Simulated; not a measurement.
# CH₆AlNO: what the fields show

```json
{"atom": "N", "x (Å)": "-0.7559", "y (Å)": "0.2924", "z (Å)": "0.3557"}
{"atom": "C", "x (Å)": "0.6499", "y (Å)": "0.8356", "z (Å)": "0.4044"}
{"atom": "O", "x (Å)": "1.3972", "y (Å)": "-0.0330", "z (Å)": "-0.3453"}
{"atom": "Al", "x (Å)": "0.1148", "y (Å)": "-1.1845", "z (Å)": "-0.7860"}
{"atom": "H", "x (Å)": "-1.4098", "y (Å)": "0.9186", "z (Å)": "-0.0976"}
{"atom": "H", "x (Å)": "-1.1232", "y (Å)": "0.0473", "z (Å)": "1.2667"}
{"atom": "H", "x (Å)": "0.9683", "y (Å)": "0.8793", "z (Å)": "1.4551"}
{"atom": "H", "x (Å)": "0.6461", "y (Å)": "1.8568", "z (Å)": "-0.0007"}
{"atom": "H", "x (Å)": "-0.4612", "y (Å)": "-1.1061", "z (Å)": "-2.2685"}
{"atom": "H", "x (Å)": "0.0568", "y (Å)": "-2.5575", "z (Å)": "0.0191"}
```

Geometry: PBE0-D4/def2-TZVP.

All numbers below come from an electronic-structure code, RKS PBE0-D4/def2-TZVPP.

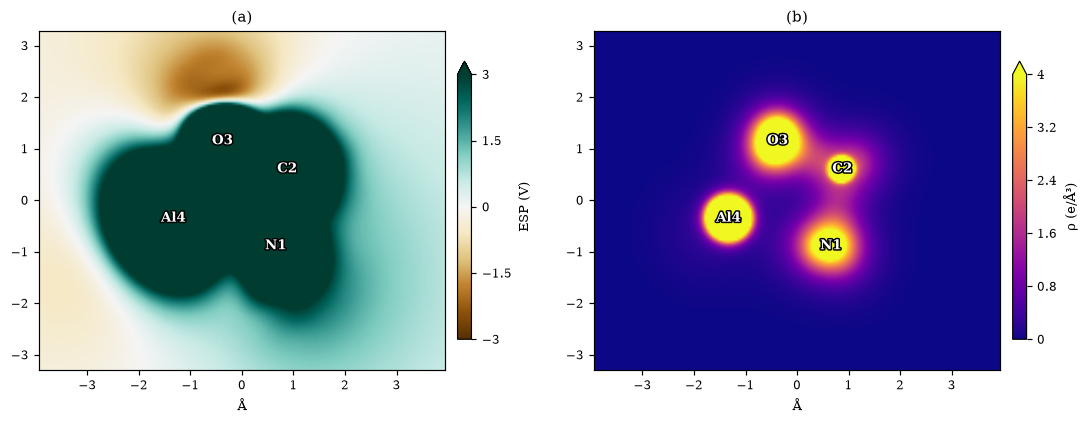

Figure 1. (a) molecular electrostatic potential; (b) electron density on the plane of atoms N1, Al4 and O3.

Q: What do the fields say about this system?

A:
- Atoms in the plane: N, C, O and Al.
- C–O (1.37 Å): ρ is about 2.3 e/Å³ halfway, with its minimum of 2 e/Å³ about 0.5 Å from C.
- C–N (1.51 Å): ρ is about 1.7 e/Å³ halfway.
- Al–O (1.78 Å): the density is about 0.79 e/Å³ at the midpoint.
- Al–N (2.06 Å): the density is about 0.47 e/Å³ at the midpoint.
- In this plane, outside the dense part of the molecule, the potential is most negative (−2.2 V) near O3.

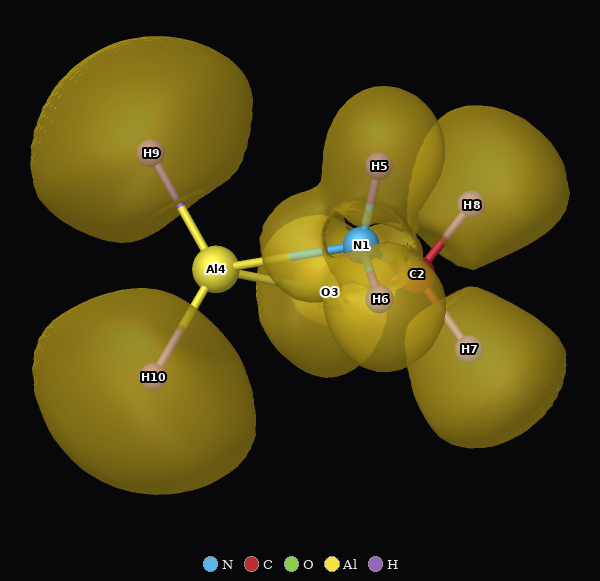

Figure 2. Isosurface of the electron localisation function at 0.75 (yellow), seen from one side. Only the valence region is drawn (cores and ρ < 0.01 e/Å³ removed).

Q: Describe the localisation domains.

A: The surface consists of four regions around hydrogen nuclei, one region on O in which the atom's valence shell and bonds are merged and one joined region spread over several atoms (H, N), in which their bonds and any lone pairs are merged.


C–O (1.37 Å): the ELF peaks at about 0.85 between the atoms: a shared but strongly polarised pair. C–N (1.51 Å): the ELF peaks at about 0.95 between the atoms: localised, covalent bonding.

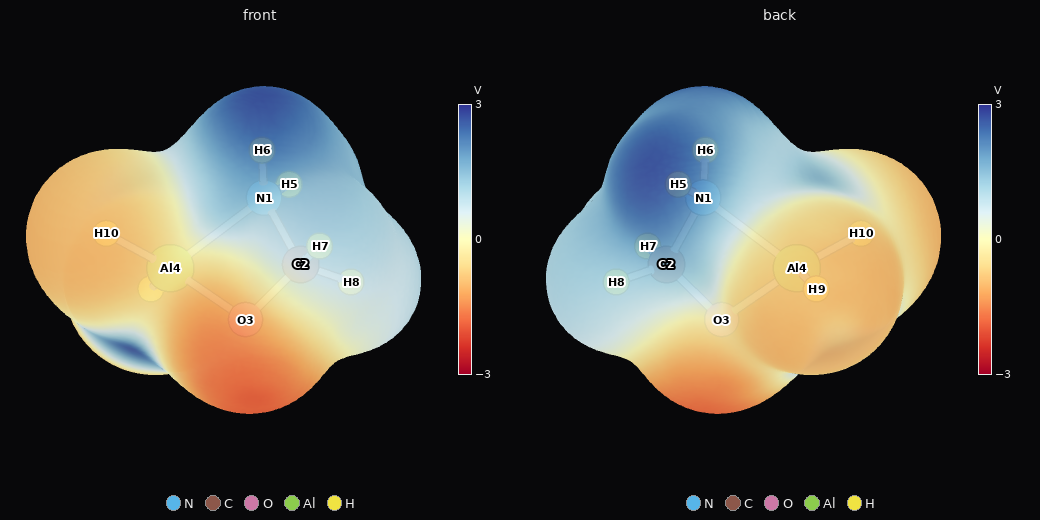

Figure 3. The molecular electrostatic potential painted on the density surface at 0.002 e/bohr³, seen from the front and from behind; the colour scale runs from red (negative) to blue (positive).

Q: Describe the electrostatic potential map.

A: The most negative region (about −1.8 V) lies over O3, the most positive (about +2.7 V) over H5 and H6. O3 is a likely acceptor of a hydrogen bond.

The PBE0-D4/def2-TZVPP single point behind this (10 atoms in its input) took 3.2 s (wall time) on 2 threads of Arm Neoverse V2. Launch command: `dft run in.yaml --threads 2 --pin off --events-out ev --progress --plain --max-ram 4352MiB`. The host was shared, so the time is rough. The program was a development build.
